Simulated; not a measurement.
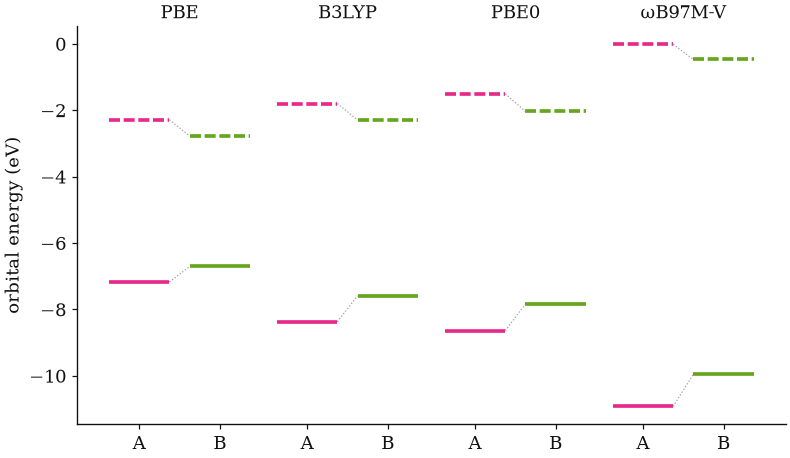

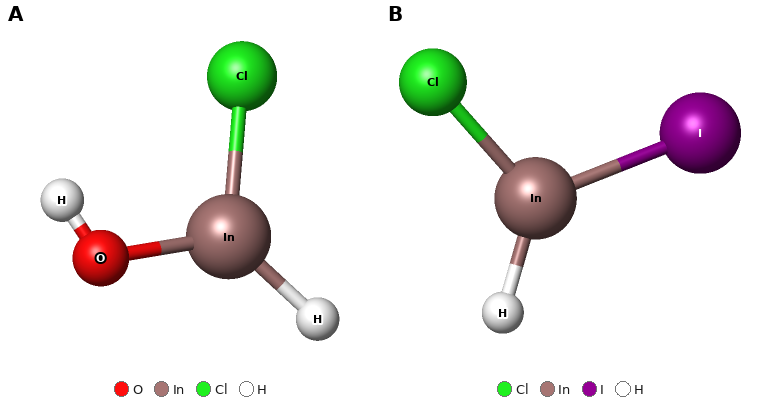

One change: A, InH₂OCl (SMILES [OH][InH][Cl]), becomes B, InHICl (SMILES [Cl][InH][I]). OH on In is replaced by I. HOMO (solid) and LUMO (dashed) computed in def2-TZVPP at PBE0-D4/def2-TZVP geometries, both minima by their frequencies, gas phase.

Q: What does the change do to HOMO and LUMO?

A: PBE: the HOMO rises by 0.47 eV, the LUMO falls by 0.49 eV, and the separation goes from 4.89 to 3.93 eV. B3LYP: the HOMO rises by 0.78 eV, the LUMO falls by 0.49 eV, and the separation goes from 6.57 to 5.30 eV. PBE0: the HOMO rises by 0.80 eV, the LUMO falls by 0.53 eV, and the separation goes from 7.13 to 5.80 eV. ωB97M-V: the HOMO rises by 0.97 eV, the LUMO falls by 0.46 eV, and the separation goes from 10.91 to 9.48 eV.

Q: Do the functionals agree on the effect?

A: They agree on the direction for both levels; the HOMO shift lies between 0.47 and 0.97 eV and the LUMO shift between −0.53 and −0.46 eV, while the separations themselves differ by up to 6.0 eV between functionals.

Known limits of this run: core potentials past krypton; spin-orbit coupling is left out, and with In and I it can shift these values.
